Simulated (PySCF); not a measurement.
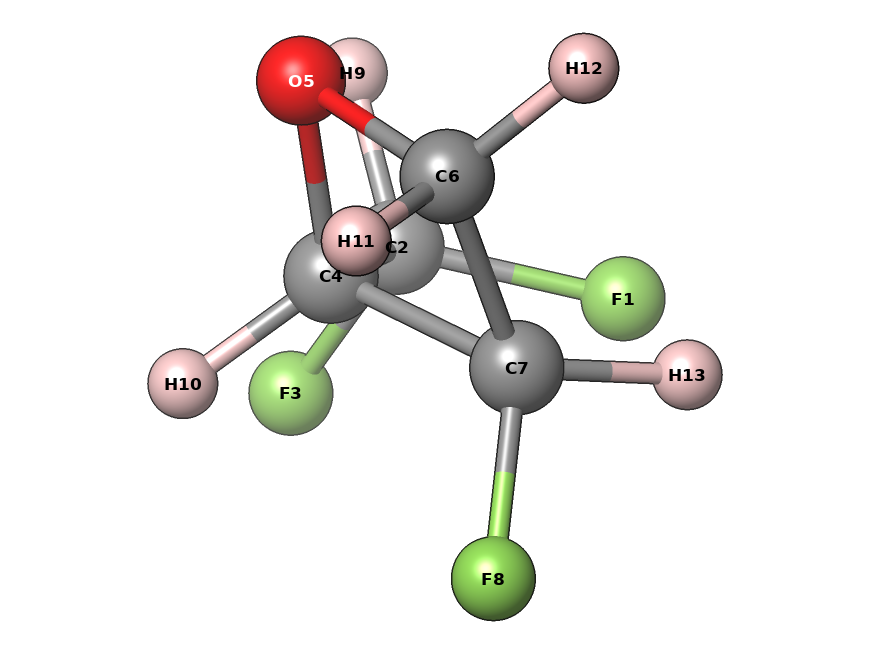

C2 lies behind C4. The molecule seen a little off the C4–C2 bond, C4 in front. Depth is shown by fading: the farther an atom, the more it takes the colour of the background. Geometry: a frame of a GFN2-xTB molecular-dynamics simulation, not a minimum.

### What is the torsion angle O5–C4–C2–F1? The sign is positive where the front bond must turn clockwise to cover the back bond.

104°, anticlinal. The bonds about C4–C2 are eclipsed.

Run time: the PBE0/pcSseg-1 NMR shielding run behind this (13 atoms in its input) took 49 s on one thread (processor not recorded).
